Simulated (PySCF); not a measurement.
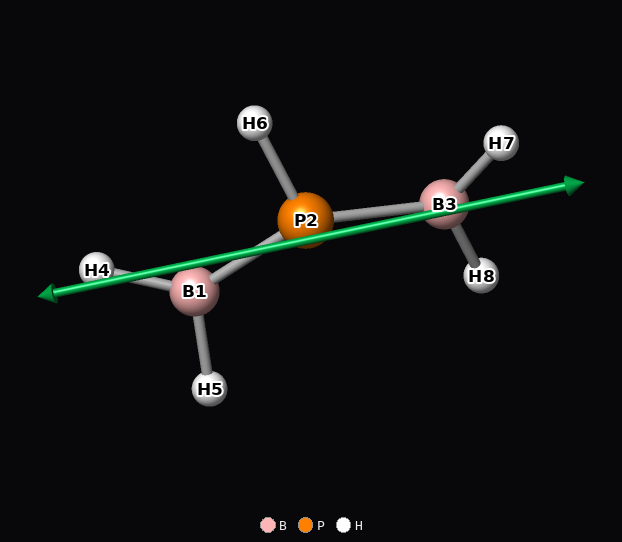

The double arrow shows the direction of the transition dipole to excited singlet state 3 (its length means nothing). Geometry: a frame of a GFN2-xTB molecular-dynamics simulation, not a minimum. Properties computed with TDDFT PBE0/def2-SVPD, vertical, gas phase, core orbitals frozen in the response (PySCF 2.14.0).

Question: Where does the transition lie, and how strong is it?

Answer: 5.44 eV (228 nm), oscillator strength 0.047, mainly HOMO−2 → LUMO (weight 0.91); transition dipole 1.51 D.

Run time: the TDDFT PBE0/def2-SVPD run behind this (8 atoms in its input) needed 9.9 s (wall time) on one thread (processor not recorded).
